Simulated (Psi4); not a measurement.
# SbH₂Cl: excited-state calculation (part 1 of 2)

SbH₂Cl, computed with EOM-CCSD/def2-SVP, RHF, core potentials def2 (Psi4 1.11).

The geometry comes from this level: GFN2-xTB.

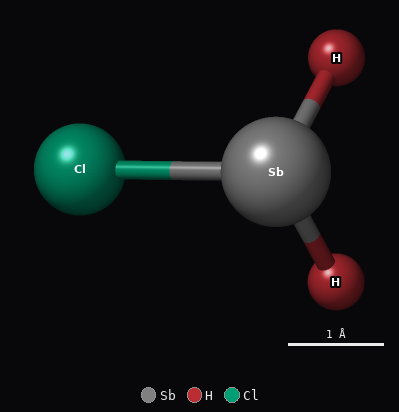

**Figure 1.** The structure as given in the input (ball-and-stick view, seen on its broad side). Sticks mark near contacts. Bond lengths as drawn: Cl–Sb 2.34 Å and H–Sb 1.70 Å.

### The input (calc.in)
```
memory 1600 MB

molecule {
  0 1
  Sb     0.057890     0.113810     0.814180
  H      1.451710     0.120940    -0.163880
  H     -0.570030     1.338380    -0.188270
  Cl    -0.939570    -1.573130    -0.462030
  symmetry c1
  no_reorient
  no_com
}

set {
  scf_type pk
  num_frozen_docc 9
  roots_per_irrep [3]
  print 2
}

energy("eom-ccsd/def2-SVP")
```

Launched with:
```bash
psi4 -n 1 calc.in calc.out
```

### The program's output
```
Psi4 1.11 release

   => Loading Basis Set <=

    Name: DEF2-SVP
    Role: ORBITAL
    Keyword: BASIS

    !!!  WARNING: ECP capability is in beta. Please check occupations closely.  !!!

         ---------------------------------------------------------
                                   SCF
                              RHF Reference
                        1 Threads,   1525 MiB Core
         ---------------------------------------------------------

  ==> Geometry <==

    Molecular point group: c1
    Full point group: C1

    Geometry (in Angstrom), charge = 0, multiplicity = 1:

       Center              X                  Y                   Z               Mass
    ------------   -----------------  -----------------  -----------------  -----------------
         SB           0.057890000000     0.113810000000     0.814180000000   120.903812000000
         H            1.451710000000     0.120940000000    -0.163880000000     1.007825032230
         H           -0.570030000000     1.338380000000    -0.188270000000     1.007825032230
         CL          -0.939570000000    -1.573130000000    -0.462030000000    34.968852682000

  Running in c1 symmetry.

  Rotational constants: A =      0.27163  B =      0.11085  C =      0.08084 [cm^-1]
  Rotational constants: A =   8143.38117  B =   3323.29033  C =   2423.66849 [MHz]
  Nuclear repulsion =  109.099056929227302

  Charge       = 0
  Multiplicity = 1
  Electrons    = 42
  Nalpha       = 21
  Nbeta        = 21

  ==> Algorithm <==

  SCF Algorithm Type is PK.
  DIIS enabled.
  MOM disabled.
  Fractional occupation disabled.
  Guess Type is SAD.
  Energy threshold   = 1.00e-08
  Density threshold  = 1.00e-08
  Integral threshold = 1.00e-12

  ==> Primary Basis <==

  -AO BASIS SET INFORMATION:
    Name                   = DEF2-SVP
    Blend                  = DEF2-SVP
    Total number of shells = 24
    Number of primitives   = 51
    Number of AO           = 57
    Number of SO           = 54
    Maximum AM             = 2
    Spherical Harmonics    = TRUE

  -Contraction Scheme:
    Atom   Type   All Primitives // Shells:
   ------ ------ --------------------------
       1    SB     10s 7p 6d // 4s 4p 2d
       2     H     4s 1p // 2s 1p
       3     H     4s 1p // 2s 1p
       4    CL     10s 7p 1d // 4s 3p 1d

  -CORE POTENTIAL INFORMATION:
    Total number of shells   = 4
    Number of terms          = 18
    Number of core electrons = 28
    Maximum AM               = 3

  -Contraction Scheme:
    Atom   Type  #elec    All terms // Shells:
   ------ ------ ----- --------------------------
       1    SB     28   4s 6p 6d 2f // 1s 1p 1d 1f
       2     H      0
       3     H      0
       4    CL      0

  ==> Integral Setup <==

  Using in-core PK algorithm.
   Calculation information:
      Number of atoms:                   4
      Number of AO shells:              24
      Number of primitives:             51
      Number of atomic orbitals:        57
      Number of basis functions:        54

      Integral cutoff                 1.00e-12
      Number of threads:                 1

  Performing in-core PK
  Using 2206710 doubles for integral storage.
  We computed 43909 shell quartets total.
  Whereas there are 45150 unique shell quartets.

  ==> DiskJK: Disk-Based J/K Matrices <==

    J tasked:                  Yes
    K tasked:                  Yes
    wK tasked:                  No
    Memory [MiB]:             1144
    Schwarz Cutoff:          1E-12

  Minimum eigenvalue in the overlap matrix is 1.3845630067E-02.
  Reciprocal condition number of the overlap matrix is 3.6274834518E-03.
    Using symmetric orthogonalization.

  ==> Pre-Iterations <==

  SCF Guess: Superposition of Atomic Densities via on-the-fly atomic UHF (no occupation information).

   -------------------------
    Irrep   Nso     Nmo
   -------------------------
     A         54      54
   -------------------------
    Total      54      54
   -------------------------

  ==> Iterations <==

                        Total Energy        Delta E     RMS |[F,P]|

   @RHF iter SAD:  -697.46505512285819   -6.97465e+02   0.00000e+00
   @RHF iter   1:  -699.75614944660549   -2.29109e+00   3.80365e-03 ADIIS/DIIS
   @RHF iter   2:  -699.78120240543819   -2.50530e-02   1.19202e-03 ADIIS/DIIS
   @RHF iter   3:  -699.78360523394076   -2.40283e-03   2.79708e-04 ADIIS/DIIS
   @RHF iter   4:  -699.78406722885506   -4.61995e-04   8.99703e-05 DIIS
   @RHF iter   5:  -699.78410803377801   -4.08049e-05   2.32126e-05 DIIS
   @RHF iter   6:  -699.78411177462510   -3.74085e-06   7.10781e-06 DIIS
   @RHF iter   7:  -699.78411210942249   -3.34797e-07   2.40175e-06 DIIS
   @RHF iter   8:  -699.78411215279618   -4.33737e-08   6.32154e-07 DIIS
   @RHF iter   9:  -699.78411215638062   -3.58443e-09   1.46346e-07 DIIS
   @RHF iter  10:  -699.78411215654467   -1.64050e-10   3.73466e-08 DIIS
   @RHF iter  11:  -699.78411215655478   -1.01181e-11   6.94025e-09 DIIS
  Energy and wave function converged.

  ==> Post-Iterations <==

    Orbital Energies [Eh]
    ---------------------

    Doubly Occupied:

       1A   -104.766489     2A    -10.529394     3A     -8.004065
       4A     -8.001235     5A     -8.001125     6A     -6.560447
       7A     -4.633588     8A     -4.628894     9A     -4.623837
      10A     -1.666088    11A     -1.662509    12A     -1.656964
      13A     -1.654792    14A     -1.650125    15A     -1.061541
      16A     -0.749617    17A     -0.499261    18A     -0.495977
      19A     -0.458530    20A     -0.426896    21A     -0.370997

    Virtual:

      22A      0.062824    23A      0.096855    24A      0.167081
      25A      0.385098    26A      0.389105    27A      0.401123
      28A      0.430684    29A      0.472809    30A      0.482855
      31A      0.485942    32A      0.579617    33A      0.623433
      34A      0.796071    35A      0.856746    36A      0.914373
      37A      1.062083    38A      1.071160    39A      1.076712
      40A      1.082223    41A      1.146654    42A      1.233472
      43A      1.240580    44A      1.503785    45A      1.657648
      46A      1.724972    47A      1.838518    48A      1.916598
      49A      2.127336    50A      2.168545    51A     18.886513
      52A     18.957241    53A     19.019259    54A     54.993072

    Final Occupation by Irrep:
              A
    DOCC [    21 ]
    NA   [    21 ]
    NB   [    21 ]

  @RHF Final Energy:  -699.78411215655478

   => Energetics <=

    Nuclear Repulsion Energy =            109.0990569292273022
    One-Electron Energy =               -1273.5615985061645006
    Two-Electron Energy =                 464.6784294203823720
    Total Energy =                       -699.7841121565547837

Computation Completed

Properties will be evaluated at   0.000000,   0.000000,   0.000000 [a0]

Properties computed using the SCF density matrix

 Multipole Moments:

 ------------------------------------------------------------------------------------
     Multipole            Electronic (a.u.)      Nuclear  (a.u.)        Total (a.u.)
 ------------------------------------------------------------------------------------

 L = 1.  Multiply by 2.5417464519 to convert [e a0] to [Debye]
 Dipole X            :         26.4530036          -26.0017622            0.4512414
 Dipole Y            :         43.5985387          -42.8330237            0.7655150
 Dipole Z            :        -19.2192196           19.8789362            0.6597166
 Magnitude           :                                                    1.1067330

 ------------------------------------------------------------------------------------

	total time  =          2 seconds =       0.03 minutes
 MINTS: Wrapper to libmints.

   Calculation information:
      Number of threads:                 1
      Number of atoms:                   4
      Number of AO shells:              24
      Number of SO shells:              24
      Number of primitives:             51
      Number of atomic orbitals:        57
      Number of basis functions:        54

      Number of irreps:                  1
      Integral cutoff                 1.00e-12
      Number of functions per irrep: [  54 ]

 OEINTS: Overlap, kinetic, potential, dipole, and quadrupole integrals
         stored in file 35.

      Computing two-electron integrals...done
      Computed 1000970 non-zero two-electron integrals.
        Stored in file 33.

	Wfn Parameters:
	--------------------
	Wavefunction         = CCSD
	Number of irreps     = 1
	Number of MOs        = 54
	Number of active MOs = 45
	AO-Basis             = NONE
	Semicanonical        = false
	Reference            = RHF
	Print Level          = 2

	IRREP	# MOs	# FZDC	# DOCC	# SOCC	# VIRT	# FZVR
	-----	-----	------	------	------	------	------
	 A	   54	    9	    12	    0	    33	    0
	Transforming integrals...
	IWL integrals will be deleted.
	(OO|OO)...
	Presorting SO-basis two-electron integrals.
	Sorting File: SO Ints (nn|nn) nbuckets = 1
	Constructing frozen core operators
	Starting first half-transformation.
	h = 0; memfree         = 199996940
	h = 0; rows_per_bucket = 1485
	h = 0; rows_left       = 0
	h = 0; nbuckets        = 1
	Sorting half-transformed integrals.
	First half integral transformation complete.
	Starting second half-transformation.
	h = 0; memfree         = 199996940
	h = 0; rows_per_bucket = 78
	h = 0; rows_left       = 0
	h = 0; nbuckets        = 1
	Two-electron integral transformation complete.
	(OO|OV)...
	Starting second half-transformation.
	h = 0; memfree         = 199996688
	h = 0; rows_per_bucket = 78
	h = 0; rows_left       = 0
	h = 0; nbuckets        = 1
	Two-electron integral transformation complete.
	(OO|VV)...
	Starting second half-transformation.
	h = 0; memfree         = 199995995
	h = 0; rows_per_bucket = 78
	h = 0; rows_left       = 0
	h = 0; nbuckets        = 1
	Two-electron integral transformation complete.
	(OV|OO)...
	Starting first half-transformation.
	h = 0; memfree         = 199996688
	h = 0; rows_per_bucket = 1485
	h = 0; rows_left       = 0
	h = 0; nbuckets        = 1
	Sorting half-transformed integrals.
	First half integral transformation complete.
	Starting second half-transformation.
	h = 0; memfree         = 199996940
	h = 0; rows_per_bucket = 396
	h = 0; rows_left       = 0
	h = 0; nbuckets        = 1
	Two-electron integral transformation complete.
	(OV|OV)...
	Starting second half-transformation.
	h = 0; memfree         = 199996688
	h = 0; rows_per_bucket = 396
	h = 0; rows_left       = 0
	h = 0; nbuckets        = 1
	Two-electron integral transformation complete.
	(OV|VV)...
	Starting second half-transformation.
	h = 0; memfree         = 199995995
	h = 0; rows_per_bucket = 396
	h = 0; rows_left       = 0
	h = 0; nbuckets        = 1
	Two-electron integral transformation complete.
	(VV|OO)...
	Starting first half-transformation.
	h = 0; memfree         = 199995995
	h = 0; rows_per_bucket = 1485
	h = 0; rows_left       = 0
	h = 0; nbuckets        = 1
	Sorting half-transformed integrals.
	First half integral transformation complete.
	Starting second half-transformation.
	h = 0; memfree         = 199996940
	h = 0; rows_per_bucket = 561
	h = 0; rows_left       = 0
	h = 0; nbuckets        = 1
	Two-electron integral transformation complete.
	(VV|OV)...
	Starting second half-transformation.
	h = 0; memfree         = 199996688
	h = 0; rows_per_bucket = 561
	h = 0; rows_left       = 0
	h = 0; nbuckets        = 1
	Two-electron integral transformation complete.
	(VV|VV)...
	Starting second half-transformation.
	h = 0; memfree         = 199995995
	h = 0; rows_per_bucket = 561
	h = 0; rows_left       = 0
	h = 0; nbuckets        = 1
	Two-electron integral transformation complete.
	Frozen core energy     =   -675.50239478856849

	Size of irrep 0 of <ab|cd> integrals:      1.186 (MW) /      9.487 (MB)
	Total:                                     1.186 (MW) /      9.487 (MB)

	Size of irrep 0 of <ia|bc> integrals:      0.431 (MW) /      3.450 (MB)
	Total:                                     0.431 (MW) /      3.450 (MB)

	Size of irrep 0 of tijab amplitudes:       0.157 (MW) /      1.255 (MB)
	Total:                                     0.157 (MW) /      1.255 (MB)

	Nuclear Rep. energy          =    109.09905692922730
	SCF energy                   =   -699.78411215655478
	One-electron energy          =   -242.05495713269315
	Two-electron energy          =    108.67418283547850
	Reference energy             =   -699.78411215655581

	total time  =          0 seconds =       0.00 minutes
            **************************
            *                        *
            *        CCENERGY        *
            *                        *
            **************************

    Nuclear Rep. energy (wfn)     =  109.099056929227302
    SCF energy          (wfn)     = -699.784112156554784
    Reference energy    (file100) = -699.784112156555807

    Input parameters:
    -----------------
    Wave function   =     CCSD
    Reference wfn   =     RHF
    Brueckner       =     No
    Memory (Mbytes) =     1600.0
    Maxiter         =     50
    R_Convergence   =     1.0e-07
    E_Convergence   =     1.0e-06
    Restart         =     Yes
    DIIS            =     Yes
    AO Basis        =     NONE
    ABCD            =     NEW
    Cache Level     =     2
    Cache Type      =     LOW
    Print Level     =     2
    Num. of threads =     1
    # Amps to Print =     10
    Print MP2 Amps? =     No
    Analyze T2 Amps =     No
    Print Pair Ener =     No
    Local CC        =     No
    SCS-MP2         =     False
    SCSN-MP2        =     False
    SCS-CCSD        =     False

MP2 correlation energy -0.2525630037356119
                Solving CC Amplitude Equations
                ------------------------------
  Iter             Energy              RMS        T1Diag      D1Diag    New D1Diag    D2Diag
  ----     ---------------------    ---------   ----------  ----------  ----------   --------
     0        -0.252563003735612    0.000e+00    0.000000    0.000000    0.000000    0.126549
     F intermediates...complete
     T1 amplitudes  ...complete
     Wmbej          ...complete
     Z              ...complete
     Wmnij          ...complete
     <ij||ab> -> T2 ...complete
     F -> T2        ...complete
     Wmnij -> T2    ...complete
     <ab||cd> -> T2 ...complete
     Z -> T2        ...complete
     <ia||bc> -> T2 ...complete
     <ij||ka> -> T2 ...complete
     Wmbej -> T2    ...complete
     <ia||jb> -> T2 ...complete
     T2 amplitudes  ...complete
     1        -0.275193567026252    5.935e-02    0.005833    0.017554    0.017554    0.150686
     F intermediates...complete
     T1 amplitudes  ...complete
     Wmbej          ...complete
     Z              ...complete
     Wmnij          ...complete
     <ij||ab> -> T2 ...complete
     F -> T2        ...complete
     Wmnij -> T2    ...complete
     <ab||cd> -> T2 ...complete
     Z -> T2        ...complete
     <ia||bc> -> T2 ...complete
     <ij||ka> -> T2 ...complete
     Wmbej -> T2    ...complete
     <ia||jb> -> T2 ...complete
     T2 amplitudes  ...complete
     2        -0.284182088409221    2.174e-02    0.007783    0.023044    0.023044    0.164149
     F intermediates...complete
     T1 amplitudes  ...complete
     Wmbej          ...complete
     Z              ...complete
     Wmnij          ...complete
     <ij||ab> -> T2 ...complete
     F -> T2        ...complete
     Wmnij -> T2    ...complete
     <ab||cd> -> T2 ...complete
     Z -> T2        ...complete
     <ia||bc> -> T2 ...complete
     <ij||ka> -> T2 ...complete
     Wmbej -> T2    ...complete
     <ia||jb> -> T2 ...complete
     T2 amplitudes  ...complete
     3        -0.284956648945339    7.005e-03    0.008828    0.026953    0.026953    0.167063
     F intermediates...complete
     T1 amplitudes  ...complete
     Wmbej          ...complete
     Z              ...complete
     Wmnij          ...complete
     <ij||ab> -> T2 ...complete
     F -> T2        ...complete
     Wmnij -> T2    ...complete
     <ab||cd> -> T2 ...complete
     Z -> T2        ...complete
     <ia||bc> -> T2 ...complete
     <ij||ka> -> T2 ...complete
     Wmbej -> T2    ...complete
     <ia||jb> -> T2 ...complete
     T2 amplitudes  ...complete
     4        -0.284946833298688    2.567e-03    0.009202    0.028158    0.028158    0.168068
     F intermediates...complete
     T1 amplitudes  ...complete
     Wmbej          ...complete
     Z              ...complete
     Wmnij          ...complete
     <ij||ab> -> T2 ...complete
     F -> T2        ...complete
     Wmnij -> T2    ...complete
     <ab||cd> -> T2 ...complete
     Z -> T2        ...complete
     <ia||bc> -> T2 ...complete
     <ij||ka> -> T2 ...complete
     Wmbej -> T2    ...complete
     <ia||jb> -> T2 ...complete
     T2 amplitudes  ...complete
     5        -0.284966889279370    7.586e-04    0.009322    0.028606    0.028606    0.168274
```

Timing: the Psi4 run behind this (4 atoms in its input) needed 14 s (wall time) on one thread of Intel Xeon Platinum 8375C (Ice Lake). The host was shared, so the time is rough.
